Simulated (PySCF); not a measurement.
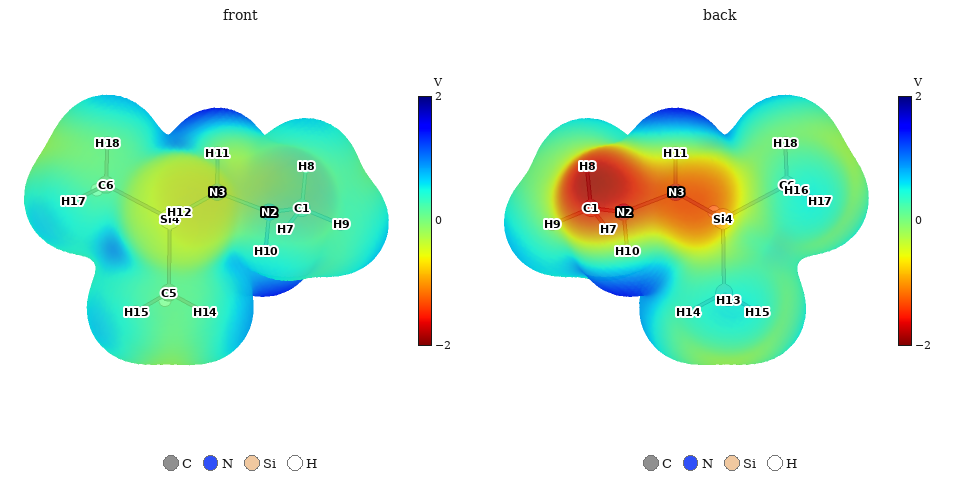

Figure. C3H12N2Si (SMILES CNN[SiH](C)C). The electrostatic potential painted on the density surface at 0.002 e/bohr³, seen from the front and from behind; the colour scale runs from red (negative) to blue (positive).

Geometry: GFN2-xTB.

These are results of PBE0/pcSseg-1, SCF density, gas phase, non-relativistic in PySCF, not measurements.

Input

```
{"job": {"kind": "nmr", "xc": "PBE0", "basis": "pcSseg-1"}, "charge": 0, "multiplicity": 1}
C      2.340909    -0.958193     0.712595
N      1.668663    -0.780822    -0.563629
N      0.800951     0.339312    -0.597244
Si    -0.637894     0.519467     0.348633
C     -1.611723    -1.098908     0.130440
C     -1.532609     2.012289    -0.394912
H      1.650154    -1.077190     1.557003
H      2.965344    -0.083738     0.895897
H      2.977787    -1.837433     0.640255
H      1.096114    -1.598930    -0.758016
H      1.335946     1.162273    -0.839354
H     -0.444567     0.747127     1.799786
H     -1.723290    -1.355817    -0.919238
H     -1.120678    -1.932824     0.624271
H     -2.606998    -1.016700     0.555256
H     -1.721095     1.881865    -1.455085
H     -2.488064     2.160989     0.095407
H     -0.957709     2.923552    -0.270381
```

Launched as:

```sh
OMP_NUM_THREADS=1 python probes_run.py task.json out
```

Describe the electrostatic potential map.

The most negative region (about −1.7 V) lies over N2, the most positive (about +1.4 V) over H10 and H11. N2 is a likely acceptor of a hydrogen bond.

How polar is the molecule by this calculation?

Its dipole moment is 0.75 D.

Cost: the PBE0/pcSseg-1 NMR shielding run behind this (18 atoms in its input) took 84 s of wall time on one thread (processor not recorded).
